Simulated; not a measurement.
## Band-structure calculation of ScW3

ScW3 (4 atoms in the cell), computed with DFT PBE, scalar-relativistic, plane waves, PAW, no spin polarisation.

The structure was made by a generator, so it may or may not be a known phase. Figures and captions count atoms from 1; the log counts them from 0 in places.

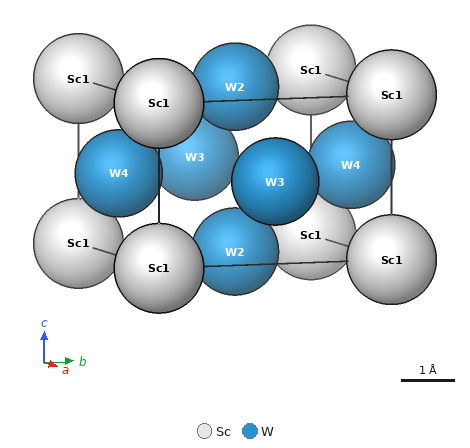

*The structure as given in the input (spheres-only view of the cell of the calculation, seen slightly off an axis; atoms are numbered from 1 in the order of the input). An atom can appear more than once, as a periodic image.*

## Summary

- outcome: converged
- space group (tolerance 0.01 Å): P4/mmm (123)
- electrons treated: 53
- free energy: −33289.1837 eV
- Fermi energy: 18.816 eV
- gap on the k-point mesh: none (metallic)
- pressure: 0.00 GPa
- largest force (length of the vector): under 0.001 eV/Å
- hardware: 1 thread of Intel Xeon @ 2.70GHz, 189 GiB of memory available, shared host
- wall time: 1.7 min
- peak memory: 0.69 GiB

## Notes

Spin–orbit coupling is left out, which matters for W.

## The input
```yaml
crystal:
  lattice:
    - [4.6423897394, 0.0, 0.0]
    - [0.0, 4.6423897394, 0.0]
    - [0.0, 0.0, 3.1285899044]
  atoms:
    - { symbol: Sc, position: [0.0, 0.0, 0.0] }
    - { symbol: W, position: [0.5, 0.5, 0.0] }
    - { symbol: W, position: [0.0, 0.5, 0.5] }
    - { symbol: W, position: [0.5, 0.0, 0.5] }
basis:
  ecutwfc: 420
kpoints:
  mp_grid: { grid: [10, 10, 14] }
  band_path:
    path:
      - [[0.0, 0.0, 0.0], [0.0, 0.5, 0.0], [0.5, 0.5, 0.0], [0.0, 0.0, 0.0], [0.0, 0.0, 0.5], [0.0, 0.5, 0.5], [0.5, 0.5, 0.5], [0.0, 0.0, 0.5]]
      - [[0.0, 0.5, 0.0], [0.0, 0.5, 0.5]]
      - [[0.5, 0.5, 0.0], [0.5, 0.5, 0.5]]
    npoints: 14
hamiltonian:
  xc: pbe
scf:
  occupations: { method: gaussian, width: 0.1 }
  n_extra_bands: 10
output:
  forces: true
  stress: true
  eigenvalues: true
  populations: true
  dos: { projected: true, de: 0.02, nscf_kmesh: { grid: [12, 12, 17] } }
  bader: true
  write_density: true
  write_potential: true
  elf: true
  volumetric_format: npy
```

Launched with:
```bash
dft run input.yaml --threads 1 --pin off --max-ram 2560MiB --backend cpu --events-out ev --progress --plain --runs-dir out
```

## Output
```
scf.n_extra_bands = 10 over 27 filled bands (N_el = 53.0): the run solves 37 bands
Engine: dft, x86_64-unknown-linux-gnu
Pseudopotentials: kind: paw
Pseudopotential: Sc, paw, valence charge 11, recommended cutoff 420 eV (normal), Sc.paw
Pseudopotential: W, paw, valence charge 14, recommended cutoff 420 eV (normal), W.paw
Functional definition: PBE
  parameter kappa = 0.804
  parameter beta = 0.06672455060314922
  exchange = pbe_x(kappa = kappa, mu = beta*pi^2/3)
  correlation = pbe_c(beta = beta)
Crystal: 4 atoms, lattice volume = 67.427 Å³
Basis set: ecut = 420 eV, 1299 PW (Γ), exchange–correlation on 64×64×48 points (8 copies of the dense FFT grid, shifted against one another)
Bands: 37, of which v1, the nominal top of the filled ones, is band 27 counted from 1 (26 counted from 0)
Symmetry: 16 space group operations
Space group: P4/mmm (ITA 123), of the structure as read, at distance tolerance 4.1e-5 Å
k-points: 168 of 1400
Non-local potential: Sc, projectors of the file, l = 0: 3, l = 1: 2, l = 2: 3, l = 3: 1
Non-local potential: W, projectors of the file, l = 0: 3, l = 1: 2, l = 2: 2, l = 3: 1
PAW form: soft (Blöchl's): semilocal exchange-correlation on the pseudo side does not see the compensation charge
PAW one-centre angular grid: Sc, 590 points (default); XC on 64 Gauss nodes
PAW one-centre angular grid: W, 590 points (default); XC on 64 Gauss nodes
Initial density: superposition of atomic densities (neutral atoms: chi_scale 0, normalization atom), corrected by the library's trained network
Initial wavefunctions: pseudopotential atomic-orbital guess
Functional: x = pbe(κ = 0.804, μ = 0.2195149727645171), c = pbe(β = 0.06672455060314922)
SCF iter   1: F=—  HF=-33289.196267 eV  |F-HF|=—  |Δ(HF+E_count)|=         —  Δρ=7.92e-3  dr2=9.74e-2  ethr=1.77e-3  ⟨swp⟩=5.1  Hψ=23262  notcnv=0  defer=3
preconditioner: auto → Kerker (q_TF=auto, 2.621 Å⁻¹)  [metal: Δε(μ)=0.009 eV  Ē_g=5.454 eV  σ=0.100 eV  W_gap=0.05  n_scr=18 (ndim 8)  ℏωp=20.7 eV  f_vac=0.000  D(μ)=4.59/eV (n_scr^D=46)]
SCF iter   2: F=—  HF=-33289.187814 eV  |F-HF|=—  |Δ(HF+E_count)|=   8.45e-3  Δρ=4.49e-3  dr2=3.12e-2  ethr=1.84e-4  ⟨swp⟩=1.0  Hψ=7560  notcnv=0  defer=72
SCF iter   3: F=—  HF=-33289.183805 eV  |F-HF|=—  |Δ(HF+E_count)|=   4.01e-3  Δρ=4.62e-4  dr2=1.17e-4  ethr=5.89e-5  ⟨swp⟩=1.9  Hψ=6114  notcnv=0  defer=72
SCF iter   4: F=—  HF=-33289.183777 eV  |F-HF|=—  |Δ(HF+E_count)|=   2.80e-5  Δρ=8.28e-5  dr2=5.92e-6  ethr=2.22e-7  ⟨swp⟩=2.1  Hψ=7730  notcnv=0  defer=72
SCF iter   5: F=—  HF=-33289.183676 eV  |F-HF|=—  |Δ(HF+E_count)|=   1.00e-4  Δρ=1.85e-5  dr2=2.37e-7  ethr=1.12e-8  ⟨swp⟩=2.3  Hψ=8083  notcnv=0  defer=73
SCF iter   6: F=-33289.183676 eV  HF=-33289.183676 eV  |F-HF|=8.66e-10  |Δ(HF+E_count)|=   1.82e-8  Δρ=3.03e-6  dr2=4.94e-9  ethr=1.89e-10  ⟨swp⟩=12.0  Hψ=37239  notcnv=0
SCF 1 converged in 6 iterations: F = -33289.183676 eV  dr2 = 4.94e-9
  greatest PAW one-centre occupation: 1.000 electrons in one spin orbital (limit 2), on the W atom at site 1 (counted from 0), in its partial waves of l = 0
```

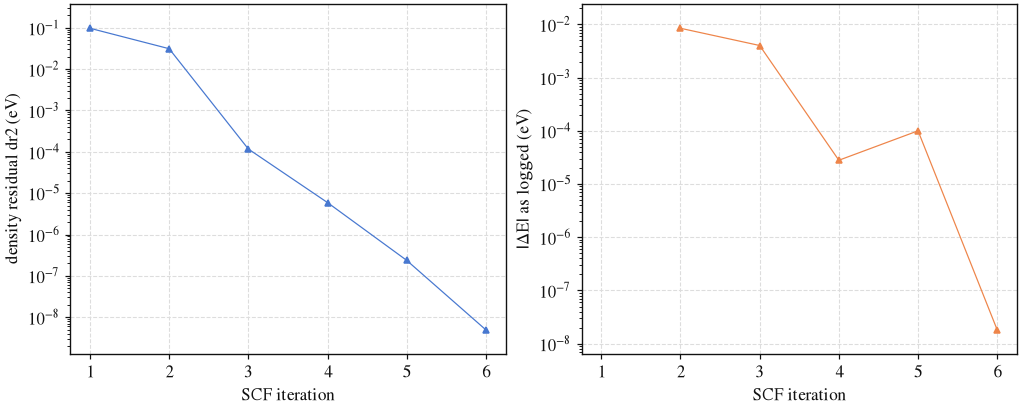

*Convergence of the self-consistent field: density residual dr2 and size of the energy change against the SCF iteration.*

The residual falls at every step.

```
NSCF: frozen V_eff on 129 k-points
NSCF: frozen V_eff on 252 k-points
SCF converged after 6 iterations
Free energy (F): -33289.183676 eV
Harris-Foulkes:  -33289.183676 eV  (|F-HF|=8.66e-10)
Internal energy: -33289.159470 eV  (E = F + TS)
E sigma→0 (E₀):  -33289.171573 eV
Entropy (-TS):   -0.024206 eV (-6.052 meV/atom)
Fermi energy:    18.816498 eV
--- Per-component energies (eV) ---
  E_band       = -424.619151
  E_kinetic    = 1611.195905
  E_local      = -2653.105389  (includes V_loc(G=0)·N_el)
  E_nonlocal   = 87.728391
  E_hartree    = 933.089703
  E_xc         = -904.436249
  E_vxc        = -844.806070  (∫ρ·V_xc dr)
  E_paw        = -26643.635962  (= ΣΔE_a)
  E_vpaw       = -491.812091  (= ΣTr[D̂ρ^β])
  E_aug_tail   = -0.000174  (compensation charges beyond the density's cutoff)
  E_ewald      = -5719.995695
  E_smearing   = -0.024206  (= −TS)
  E_closure    = 0.000000  (closes the sum)
  Σ components = -33289.183676   (vs F -33289.183676, Δ=0.00e0)
--- Forces (eV/Å), atoms counted from 1 ---
  atom   1  Sc    -0.00000000    -0.00000000     0.00000000
  atom   2  W      0.00000000    -0.00000000     0.00000000
  atom   3  W      0.00000000     0.00000000     0.00000000
  atom   4  W      0.00000000     0.00000000     0.00000000
  max |Σ_I F_I| component: 1.05e-28 eV/Å
--- Stress (GPa, compression-positive) ---
       -0.001669       0.000000       0.000000
        0.000000      -0.001669       0.000000
        0.000000       0.000000      -0.002575
  P = ⅓ Tr σ = -0.0020 GPa (-0.020 kbar)
--- Band table (eV; the first three rows and the last of 168) ---
  k-point 0: bands = ["-54.6896", "-54.5135", "-54.4996", "-28.9805", "-19.3178", "-19.3178", "-18.9743", "-18.7904", "-18.7904", "-18.6660", "-18.4884", "-18.3504", "-18.3504", "-7.6888", "-7.6888", "-7.5728", "10.8237", "14.0484", "14.1520", "14.6237", "15.1632", "17.0775", "17.0775", "18.6986", "19.4241", "19.4241", "20.0290", "20.0290", "21.0719", "21.2488", "21.9714", "22.1288", "22.6932", "23.7424", "24.4005", "24.4005", "24.7617"]
  k-point 1: bands = ["-54.6880", "-54.5129", "-54.5002", "-28.9788", "-19.3057", "-19.3057", "-18.9807", "-18.7889", "-18.7889", "-18.6787", "-18.5072", "-18.3613", "-18.3613", "-7.6893", "-7.6893", "-7.5928", "10.9464", "14.1829", "14.2717", "14.6867", "15.2448", "17.0391", "17.0391", "18.7576", "19.3306", "19.3306", "19.9078", "19.9078", "21.1461", "21.2950", "21.8494", "22.1383", "22.7546", "23.7072", "23.9531", "23.9531", "24.6584"]
  k-point 2: bands = ["-54.6836", "-54.5115", "-54.5018", "-28.9740", "-19.2699", "-19.2699", "-18.9980", "-18.7847", "-18.7847", "-18.7140", "-18.5607", "-18.3933", "-18.3933", "-7.6909", "-7.6909", "-7.6485", "11.3056", "14.5739", "14.6140", "14.8748", "15.4726", "16.9390", "16.9390", "18.9337", "19.0422", "19.0422", "19.6441", "19.6441", "21.3637", "21.4297", "21.4791", "22.1649", "22.9328", "23.0782", "23.0782", "23.6382", "24.3641"]
  k-point 167: bands = ["-54.6552", "-54.5083", "-54.5083", "-28.9432", "-19.4299", "-19.2752", "-19.2752", "-18.8749", "-18.6942", "-18.6444", "-18.5390", "-18.5390", "-18.3774", "-7.8969", "-7.6647", "-7.6647", "13.9765", "14.0620", "14.0620", "14.6975", "15.9545", "16.9351", "16.9351", "17.4359", "20.0940", "20.3727", "20.3727", "20.7304", "21.6808", "21.7817", "21.7817", "22.5209", "22.7236", "22.7236", "23.5223", "24.3332", "25.0936"]
--- Löwdin populations: 4 sites ---
  site symbol       q [e]
     0     Sc     10.8258
     1      W     13.8811
     2      W     13.9353
     3      W     13.9353
  spilling = 0.007973 (of n_electrons = 53.000000)
--- Bader charges: 4 sites ---
  site symbol  charge [e]  shift [e]
     0     Sc      1.2269     0.0004
     1      W     -0.2285     0.0000
     2      W     -0.4992     0.0002
     3      W     -0.4992     0.0002
  estimated error of the sums over rays = 8.4e-4 e
```

## File bader_charges.tsv
```
# site	symbol	x_ang	y_ang	z_ang	partial_charge_e	electrons	volume_ang3	relative_density_drop	shared_charge_e	partial_wave_shift_e
# quadrature_error_electrons = 8.4e-4
0	Sc	0.0000	0.0000	0.0000	1.22685	19.77315	10.05	-	1.22685	0.00042
1	W	2.3212	2.3212	0.0000	-0.22851	74.22851	17.99	-	-0.22851	0.00000
2	W	0.0000	2.3212	1.5643	-0.49917	74.49917	19.69	-	-0.49917	0.00021
3	W	2.3212	0.0000	1.5643	-0.49917	74.49917	19.69	-	-0.49917	0.00021
```

## File populations.tsv
```
# site	symbol	l	j	q
# orbitals = lowdin
# n_electrons = 53.000000
# spilling = 0.007973
0	Sc	0_3S	-	1.952619
0	Sc	0_4S	-	0.711552
0	Sc	1_3P	-	5.981498
0	Sc	2_3D	-	2.180094
1	W	0_5S	-	1.964064
1	W	0_6S	-	0.920654
1	W	1_5P	-	5.987856
1	W	2_5D	-	5.008545
2	W	0_5S	-	1.956044
2	W	0_6S	-	0.898936
2	W	1_5P	-	5.980937
2	W	2_5D	-	5.099357
3	W	0_5S	-	1.956044
3	W	0_6S	-	0.898936
3	W	1_5P	-	5.980937
3	W	2_5D	-	5.099357
```

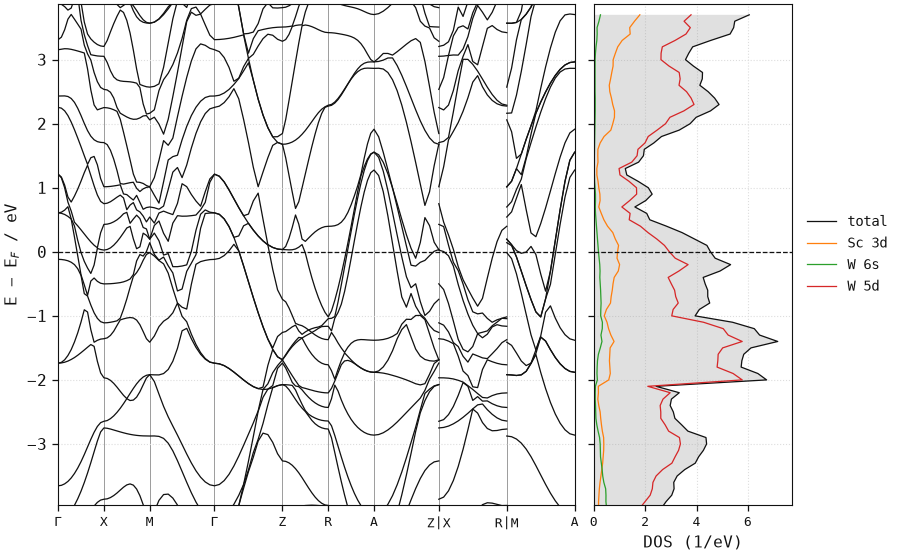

*Band structure along Γ–X–M–Γ–Z–R–A–Z|X–R|M–A and density of states (projected on Löwdin-orthogonalised atomic shells), with energies from the Fermi level.*

Bands cross the Fermi level: a metal at this level of theory.

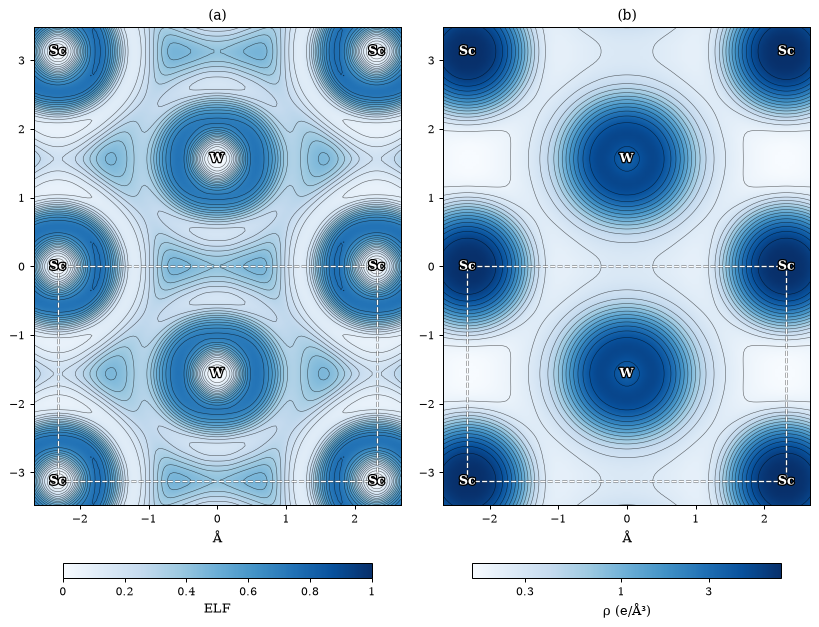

*(a) ELF; (b) valence charge density (pseudo) on the (010) plane of the conventional cell.*

Atoms in the plane: Sc and W. Sc–W (2.80 Å): ρ at the midpoint is about 0.27 e/Å³; the ELF is about 0.25 at the midpoint; no localised pair between them. Sc–Sc (3.13 Å): the density is about 0.16 e/Å³ at the midpoint; the ELF is about 0.20 at the midpoint (no localised pair between them). W–W (3.13 Å): ρ at the midpoint is about 0.27 e/Å³; the ELF is about 0.40 at the midpoint (no localised pair between them). Away from the nuclei the density in this plane falls to 0.16 e/Å³ at its lowest. The strong features right at Sc and W lie inside the PAW spheres (semicore, d or f shells) and say nothing about bonding. Core electrons are frozen (PAW), so the fields are smoothed inside the atomic spheres.

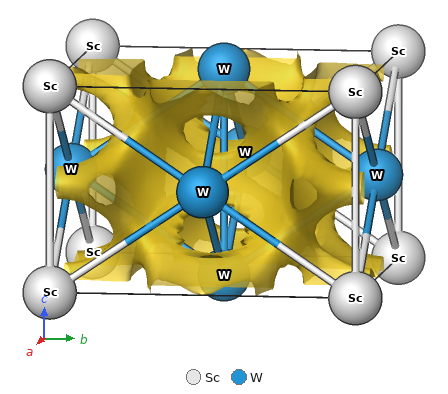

*Isosurface of the ELF at 0.4 (yellow), seen at an oblique angle. Only the valence region is drawn (cores and ρ < 0.01 e/Å³ removed). Sticks mark near contacts. The outline is the cell set on symmetry axes.*

The ELF exceeds this value in one network that runs through the whole crystal, counted in one cell of 4 atoms. Profiles from the grid: Sc–W (2.80 Å): the ELF is about 0.25 at the midpoint; no shared electron pair. W–W (2.80 Å): the ELF is about 0.40 at the midpoint; no localised pair between them.
